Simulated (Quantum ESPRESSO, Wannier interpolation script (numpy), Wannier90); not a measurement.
# Turning the moments of 2H MoBr2 monolayer, part 2 of 2

The moments of 2H MoBr2 monolayer are set along different axes. Does the Hall vector follow them, and does its size change?

Quantum ESPRESSO and Wannier90; PBE with U = 1 eV on Mo, plane waves, spinors with spin–orbit coupling; Wannier interpolation.

So far. Step 3 (Relaxation): Over 3 geometries the lattice constant goes from 3.544 to 3.545 Å and the thickness between the outer atoms from 3.45 to 3.45 Å; the total force ends at 0.002 eV/Å. Step 4 (Self-consistent run, Quantum ESPRESSO): The run ends ferromagnetic, in the typed pattern.

### Step 8. Berry-phase sums

Level of this step: Wannier interpolation of PBE+U plane-wave DFT on spinors with spin-orbit coupling, PseudoDojo norm-conserving fully relativistic potentials; rigid bands, intrinsic parts; majority spin along the axis (Wannier interpolation script (numpy)).

The Berry curvature peaks sharply where spin–orbit coupling splits states near the Fermi energy, so the sum is repeated on finer meshes, and a temperature smooths the occupation step.

A script takes Wannier90's subspace and gauge as they are, with no iterations of its own, and reads the exact spin matrices. Pairs of states closer than 0.02 eV are damped in the spin and orbital sums (the key broadening serves the optics alone). Meshes are rounded to multiples of the Wannier mesh, and the results are averaged over the point group, which imposes its zeros and equalities. The cell holds 16.6 Å along the normal, vacuum included. Logs give S/cm of that cell; tables and results give the sheet's conductance, and components with a current or field along the normal have no meaning. The axis is that of the majority spin, which the programs print as a positive magnetization.

File berry.in:

```
seed = w
model = wannier90
reduce_mesh = true
fermi_energy = 1.47868
temperature = 100
threads = 4
electrons = 20
moments = 0.000 0.000 1.558  -0.000 0.000 0.038  0.000 -0.000 0.038
meshes = 55 55 1  115 115 1  170 170 1
outer_window = -16.15 20.34
frozen_window = -16.15 3.45
broadening = 0.1
plane = -0.5 -0.5 -0.0  1 0 0  0 1 0
plane_points = 61
node_window = 0.2
node_mesh = 14
filled_bands = 20
```

Run with:

```
$ python berry.py berry.in
```

Log:

```text
Wannier interpolation of Berry-phase quantities

 bands 94, functions 28, k-points 25 (5 5 1), neighbours 8
 states in the outer window: 82 to 92; frozen: 25 to 27
 subspace: Omega_I = 34.5049 A^2 [...]; least singular value of the projections 2.80e-01; [...]; share on the trial orbitals 0.9676
 total spread 43.6897 A^2
   n      centre (A)                     spread (A^2)
   1    0.0000    0.0000    8.2750     2.8853
   2   -0.0001    0.0001    8.2750     2.7590
   3    0.0000    0.0000    8.2750     1.3723
   4    0.0000    0.0000    8.2750     1.6209
   5    0.0000    0.0024    8.2750     1.3959
   6    0.0000   -0.0023    8.2750     1.5568
[...]
sums are averaged over 12 operations of the point group (6 with time reversal)
 Fermi level of the model for 20 electrons at 100 K: 1.4728 eV (-6 meV from the typed one)
 model ready after 2 s

 anomalous Hall conductivity at the Fermi level (S/cm)
   mesh            T = 0: yz          zx          xy    |  T: yz          zx          xy       seconds   points summed
   55   55    1          0.0         0.0      -145.6  |         0.0         0.0      -145.8       1.4      3025
  115  115    1          0.0         0.0      -145.0  |         0.0         0.0      -146.0       1.2      2500
  170  170    1          0.0         0.0      -147.0  |         0.0         0.0      -146.2       2.3      5250
 mesh 55 55 1: spin Hall z:xy x:yz y:zx      66.2      -4.7      -3.0; orbital     285.6    -173.8     246.7; Nernst   0.000   0.000   0.221
 mesh 115 115 1: spin Hall z:xy x:yz y:zx      66.3      -4.7      -3.0; orbital     285.6    -173.8     246.9; Nernst   0.000   0.000   0.222
 mesh 170 170 1: spin Hall z:xy x:yz y:zx      66.4      -4.7      -3.0; orbital     285.6    -173.8     246.9; Nernst   0.000   0.000   0.217
 largest part removed by the averaging on the shifted mesh 55 55 1 (noise of model and mesh): ahc 0, shc 0, ohc 0

 at the Fermi level, T = 100 K: states below 20.000, density of states 1.520 /eV a cell
 anomalous Nernst conductivity yz zx xy (A/(m K)):     0.000     0.000     0.217
 plasma energies xx yy zz (eV):    1.041    1.041    0.000
 spin moment of the model (muB):    0.000    0.000    1.996
 orbital moment about the atoms (muB):   0.0000   0.0000  -0.1120
 spin Hall conductivity ((hbar/e) S/cm); rows current, columns field
   x         0.0        0.0        0.0
             0.0        0.0       -4.7
             0.0        3.0        0.0
   y         0.0        0.0        4.7
             0.0        0.0        0.0
            -3.0        0.0        0.0
   z         0.0       66.4        0.0
           -66.4        0.0        0.0
             0.0        0.0        0.0
 orbital (atom-centred) Hall conductivity ((hbar/e) S/cm); rows current, columns field
   x         0.0        0.0        0.0
             0.0        0.0     -173.8
             0.0     -246.9        0.0
   y         0.0        0.0      173.8
             0.0        0.0        0.0
           246.9        0.0        0.0
   z         0.0      285.6        0.0
          -285.6        0.0        0.0
             0.0        0.0        0.0
[...]
curvature map on 61 x 61 points: largest |Omega| x y z (A^2)        0.0        0.0       33.9

 touching points of neighbouring bands within 0.2 eV: 0 found (0 s; the search isn't exhaustive)
    k (fractional)              lower band  E-EF (eV)  Chern number

 hybrid Wannier centres of the lowest 20 bands of the model
   normal  place   least direct gap (eV)   Chern number
   b3      0.0          0.361                  0

 done after 9 s
```

Elapsed: 9.9 s, on 4 threads of Arm Neoverse V1, shared host; peak memory 0.19 GiB.

The model follows the run's bands within 1.5 eV of the Fermi energy to 20 meV r.m.s. and 95 meV at worst, inside the 50 and 400 meV that were set as limits.

On the meshes from coarse to fine the Hall conductance at 100 K reads -0.623, -0.624 and -0.624 e²/h. The last step changes it by under 1 %, so at the Fermi energy the sum has settled for this model.

On the meshes from coarse to fine the spin Hall component z:xy at 100 K reads 0.283, 0.283 and 0.284 (hbar/e) e²/h. The last step changes it by under 1 %, so at the Fermi energy the sum has settled for this model.

The flow of the hybrid Wannier centres of the lowest 20 bands gives Chern number 0; the Fermi energy cuts bands, so no quantised response follows.

T = 100 K, mesh [170, 170, 1]. The anomalous Hall conductivity, xy by shift of the Fermi energy, zero at the neutral filling:

| shift of the Fermi energy (eV) | anomalous Hall conductivity, xy (e²/h) |
| --- | --- |
| -1.25 | 0 |
| -1.00 | -0.025 |
| -0.75 | -0.038 |
| -0.50 | -0.999 |
| -0.25 | -0.181 |
| 0.00 | -0.625 |
| 0.25 | -0.468 |
| 0.50 | -0.311 |
| 0.75 | -1.09 |
| 1.00 | -0.421 |
| 1.25 | 0.287 |
| 1.50 | 0.053 |

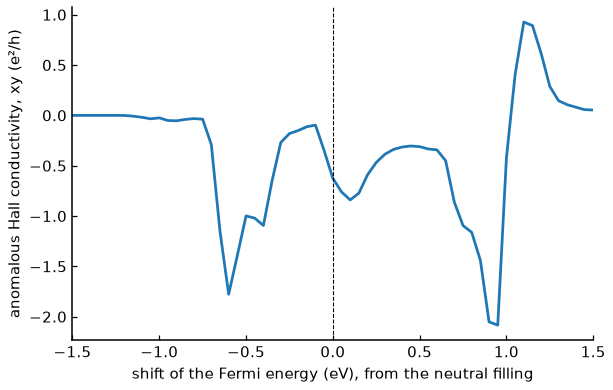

Anomalous Hall conductivity, xy, plotted against shift of the Fermi energy.

T = 100 K, mesh [170, 170, 1]. Table of spin Hall conductivity, z:xy by shift of the Fermi energy, zero at the neutral filling:

| shift of the Fermi energy (eV) | spin Hall conductivity, z:xy ((hbar/e) e²/h) |
| --- | --- |
| -1.4 | 0.008 |
| -1.2 | 0.00700 |
| -1.0 | -0.034 |
| -0.8 | -0.047 |
| -0.6 | 0.764 |
| -0.4 | 0.403 |
| -0.2 | -0.077 |
| 0.0 | 0.284 |
| 0.2 | 0.274 |
| 0.4 | 0.141 |
| 0.6 | 0.134 |
| 0.8 | 0.629 |
| 1.0 | 0.375 |
| 1.2 | -0.0940 |
| 1.4 | 0.0310 |

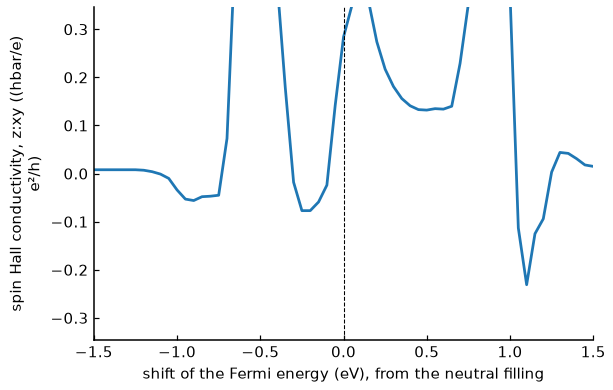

Spin Hall conductivity, z:xy against shift of the Fermi energy.

### Step 9. SCF on spinors, Quantum ESPRESSO

The moments are set along another axis, and the chain is run anew.

Starting order: parallel moments, majority spin along (1.00, 0.00, 0.00).

File scf.in:

```
&control
  calculation = 'scf', prefix = 'w', outdir = './tmp', pseudo_dir = './pseudo'
/
&system
  ibrav = 0, nat = 3, ntyp = 2
  ecutwfc = 68
  occupations = 'smearing', smearing = 'gauss', degauss = 0.009996
  nbnd = 39
  noncolin = .true., lspinorb = .true.
  starting_magnetization(1) = 0.214, angle1(1) = 90.0000, angle2(1) = 0.0000
/
&electrons
  conv_thr = 1e-09, mixing_beta = 0.4, mixing_mode = 'TF', electron_maxstep = 100
/
CELL_PARAMETERS angstrom
 3.54451542 0.00000000 0.00000000
 -1.77225771 3.06964040 0.00000000
 0.00000000 0.00000000 16.55000000
ATOMIC_SPECIES
 Mo 1.0 Mo.upf
 Br 1.0 Br.upf
ATOMIC_POSITIONS crystal
 Mo 0.00000000 0.00000000 0.50000000
 Br 0.33333333 0.66666667 0.60430917
 Br 0.33333333 0.66666667 0.39569083
K_POINTS automatic
 7 7 1 0 0 0
HUBBARD ortho-atomic
 U Mo-4d 1.0
```

Run with:

```
$ OMP_NUM_THREADS=1 mpirun -n 4 pw.x -nk 4 -in scf.in > scf.out
```

Log:

```text
[excerpt: banner, timings and solver notes left out]
[banner, memory and clock lines left out]
     bravais-lattice index     =            0
     lattice parameter (alat)  =       6.6982  a.u.
     unit-cell volume          =    1215.1754 (a.u.)^3
     number of atoms/cell      =            3
     number of atomic types    =            2
     number of electrons       =        28.00
[...]
Note: The following floating-point exceptions are signalling: IEEE_UNDERFLOW_FLAG
Note: The following floating-point exceptions are signalling: IEEE_UNDERFLOW_FLAG
Note: The following floating-point exceptions are signalling: IEEE_UNDERFLOW_FLAG
Note: The following floating-point exceptions are signalling: IEEE_UNDERFLOW_FLAG
Note: The following floating-point exceptions are signalling: IEEE_UNDERFLOW_FLAG
Note: The following floating-point exceptions are signalling: IEEE_UNDERFLOW_FLAG
[key lines of the parts left out:]
total magnetization       =     1.99     0.00    -0.00 Bohr mag/cell
!    total energy              =    -203.39863989 Ry
the Fermi energy is     1.4896 ev
convergence has been achieved in  23 iterations
```

The job ended after 3.9 min (4 MPI ranks; 15 min of CPU time).

Read from the output:

* Fermi energy: 1.490 eV
* magnetization: 1.99, 0, 0 μB
* absolute magnetization: 2.03 μB

The run ends ferromagnetic, in the typed pattern.

### Step 10. Wannier90

Wannier90 is run for this member, with no localisation steps.

File w.win:

```
num_wann = 28
num_bands = 94
exclude_bands = 1-8
dis_win_max = 20.32
dis_froz_max = 3.45
dis_num_iter = 40
dis_conv_tol = 1e-7
dis_mix_ratio = 0.8
num_iter = 0
conv_tol = 1e-6
conv_window = 4
num_print_cycles = 50
guiding_centres = true
spinors = true
spn_formatted = true
write_u_matrices = true
begin projections
f=0.000000,0.000000,0.500000:s;d
f=0.333333,0.666667,0.604309:s;p
f=0.333333,0.666667,0.395691:s;p
end projections
begin unit_cell_cart
ang
 3.54451542 0.00000000 0.00000000
 -1.77225771 3.06964040 0.00000000
 0.00000000 0.00000000 16.55000000
end unit_cell_cart
begin atoms_frac
Mo 0.00000000 0.00000000 0.50000000
Br 0.33333333 0.66666667 0.60430917
Br 0.33333333 0.66666667 0.39569083
end atoms_frac
mp_grid = 5 5 1
begin kpoints
 0.0000000000 0.0000000000 0.0000000000
 0.0000000000 0.2000000000 0.0000000000
 0.0000000000 0.4000000000 0.0000000000
 ... (the rest of the uniform mesh)
end kpoints
```

Run with:

```
$ OMP_NUM_THREADS=1 mpirun -n 4 wannier90.x w > wannier90.out
```

Log:

```text
[excerpt: banners, tables of k-points and intermediate centres left out]
                                    SYSTEM
                                    ------
                              Lattice Vectors (Ang)
                    a_1     3.544515   0.000000   0.000000
                    a_2    -1.772258   3.069640   0.000000
                    a_3     0.000000   0.000000  16.550000
                   Unit Cell Volume:     180.07042  (Ang^3)
                        Reciprocal-Space Vectors (Ang^-1)
                    b_1     1.772650   1.023440  -0.000000
[...]
 All done: wannier90 exiting
```

Wannier90's subspace iteration was stopped at its cap, which is common practice; the check of the interpolation is the first test of the model.

Read from the output:

| Property | Result |
| --- | --- |
| gauge-invariant spread | 34.49 Å² |
| diagonal spread | 0.05105 Å² |
| off-diagonal spread | 9.155 Å² |
| total spread | 43.70 Å² |

Interpolated by postw90 (geninterp) along a path through the zone, the model misses the run's bands near the Fermi energy by 15 meV r.m.s. (62 meV at most).

### Step 11. Sums over the zone

The same sums are made on Wannier90's model.

File berry.in:

```
seed = w
model = wannier90
reduce_mesh = true
fermi_energy = 1.48956
temperature = 100
threads = 4
electrons = 20
moments = 1.556 -0.000 0.000  0.038 -0.000 0.000  0.038 -0.000 -0.000
meshes = 55 55 1  115 115 1  170 170 1
outer_window = -16.15 20.32
frozen_window = -16.15 3.45
broadening = 0.1
plane = -0.5 -0.5 -0.0  1 0 0  0 1 0
plane_points = 61
node_window = 0.2
node_mesh = 14
filled_bands = 20
```

Run with:

```
$ python berry.py berry.in
```

Log:

```text
Wannier interpolation of Berry-phase quantities

 bands 94, functions 28, k-points 25 (5 5 1), neighbours 8
 states in the outer window: 81 to 92; frozen: 25 to 27
 subspace: Omega_I = 34.4894 A^2 [...]; least singular value of the projections 2.80e-01; [...]; share on the trial orbitals 0.9675
 total spread 43.6953 A^2
   n      centre (A)                     spread (A^2)
   1   -0.0001    0.0305    8.2750     2.8263
   2   -0.0001    0.0305    8.2750     2.8263
   3    0.0000   -0.0002    8.2750     1.4963
   4    0.0000   -0.0002    8.2750     1.4963
   5    0.0000   -0.0001    8.2750     1.4822
   6    0.0000   -0.0001    8.2750     1.4822
[...]
sums are averaged over 4 operations of the point group (2 with time reversal)
 Fermi level of the model for 20 electrons at 100 K: 1.4819 eV (-8 meV from the typed one)
 model ready after 2 s

 anomalous Hall conductivity at the Fermi level (S/cm)
   mesh            T = 0: yz          zx          xy    |  T: yz          zx          xy       seconds   points summed
   55   55    1         -1.5         0.0         0.0  |        -1.5         0.0         0.0       1.5      3025
  115  115    1         -1.5         0.0         0.0  |        -1.5         0.0         0.0       1.8      3600
  170  170    1         -1.5         0.0         0.0  |        -1.5         0.0         0.0       3.6      7675
 mesh 55 55 1: spin Hall z:xy x:yz y:zx      14.6      -3.3      -3.5; orbital     549.5    -173.3     537.0; Nernst   0.003   0.000   0.000
 mesh 115 115 1: spin Hall z:xy x:yz y:zx      14.7      -3.3      -3.5; orbital     551.0    -173.3     537.6; Nernst   0.003   0.000   0.000
 mesh 170 170 1: spin Hall z:xy x:yz y:zx      14.7      -3.3      -3.5; orbital     550.0    -173.3     537.7; Nernst   0.003   0.000   0.000
 largest part removed by the averaging on the shifted mesh 55 55 1 (noise of model and mesh): ahc 0, shc 0, ohc 1

 at the Fermi level, T = 100 K: states below 20.000, density of states 2.175 /eV a cell
 anomalous Nernst conductivity yz zx xy (A/(m K)):     0.003     0.000     0.000
 plasma energies xx yy zz (eV):    0.991    0.997    0.000
 spin moment of the model (muB):    1.993    0.000    0.000
 orbital moment about the atoms (muB):  -0.1257   0.0000   0.0000
 spin Hall conductivity ((hbar/e) S/cm); rows current, columns field
   x         0.0        0.0        0.0
             0.0        0.0       -3.3
             0.0        1.4        0.0
   y         0.0        0.0        4.8
             0.0        0.0        0.0
            -3.5        0.0        0.0
   z         0.0       14.7        0.0
           -18.7        0.0        0.0
             0.0        0.0        0.0
 orbital (atom-centred) Hall conductivity ((hbar/e) S/cm); rows current, columns field
   x         0.0        0.0        0.0
             0.0        0.0     -173.3
             0.0     -547.1        0.0
   y         0.0        0.0      174.6
             0.0        0.0        0.0
           537.7        0.0        0.0
   z         0.0      550.0        0.0
          -553.3        0.0        0.0
             0.0        0.0        0.0
 Berry curvature dipole D_ab:   0.0000   0.0000   0.0081   0.0000   0.0000   0.0000   0.0000   0.0000   0.0000

[...]
curvature map on 61 x 61 points: largest |Omega| x y z (A^2)        0.5        0.2       42.2

 touching points of neighbouring bands within 0.2 eV: 1 found (0 s; the search isn't exhaustive)
    k (fractional)              lower band  E-EF (eV)  Chern number
  -0.0138   0.0069   0.0000       21       0.007 line or unresolved

 hybrid Wannier centres of the lowest 20 bands of the model
   normal  place   least direct gap (eV)   Chern number
   b3      0.0          0.426                  0

 done after 12 s
```

Elapsed: 13 s, on 4 threads; peak memory 0.19 GiB; 35 s of CPU time.

The model follows the run's bands within 1.5 eV of the Fermi energy to 15 meV r.m.s. and 62 meV at worst, inside the 50 and 400 meV that were set as limits.

The flow of the hybrid Wannier centres of the lowest 20 bands gives Chern number 0; the Fermi energy cuts bands, so no quantised response follows.

The magnetic point group allows no Hall current in the plane, so the Hall and Nernst sums vanish at every filling.

### Step 12. The runs together

| run | Hall conductance, xy (e²/h) | miss along the path near the Fermi energy, r.m.s. (eV) |
| --- | --- | --- |
| spin along (0.00, 0.00, 1.00) | -0.624 | 0.0195 |
| spin along (1.00, 0.00, 0.00) | 0 | 0.0147 |

```
                          run  least direct gap of the model (eV)  Chern number
spin along (0.00, 0.00, 1.00)                               0.361             0
spin along (1.00, 0.00, 0.00)                               0.426             0
```

### Step 13. Outcome

```yaml
hall_conductance_xy_spin_along_0p00_0p00_1p00: -0.624 e²/h
hall_conductance_xy_spin_along_1p00_0p00_0p00: 0 e²/h
```

In words: The sheet's Hall conductance is -0.624 e²/h with the spin along the normal and 0 e²/h with it in the plane, where the symmetry of this direction forbids it at every filling. The Chern number of the lowest bands stays 0 over the series. The non-self-consistent and interface steps are shown for the first run alone. The free energy is lowest for spin along (0.00, 0.00, 1.00), by 1.6 meV a cell; on these meshes that difference is a rough guide at best. Only the intrinsic part is computed; wherever there are carriers, scattering adds side-jump and skew parts of either sign. The typed magnetic state was kept; it was not shown to be the lowest, and a real sample may order otherwise.

[Logs and program files are shortened in this print: banners, set-up blocks, solver, clock and traceback lines can be left out without a mark of their own.]

[Logs are printed without paths, hosts, clocks, repeated set-up lines and the standing remarks that a program may print on its own settings, such as how far it seeks lower states.]

[Hosts, paths, dates, database ids (printed as entryN), source tags and the programs' standing remarks are cut or masked in the printed files.]

[Where a cell is said to come from a database of computed structures, the database is the Materials Project.]

[Lattice constants of own cells that a recipe calls measured were typed without a cited source.]

[This study's Quantum ESPRESSO runs used version 7.5.]
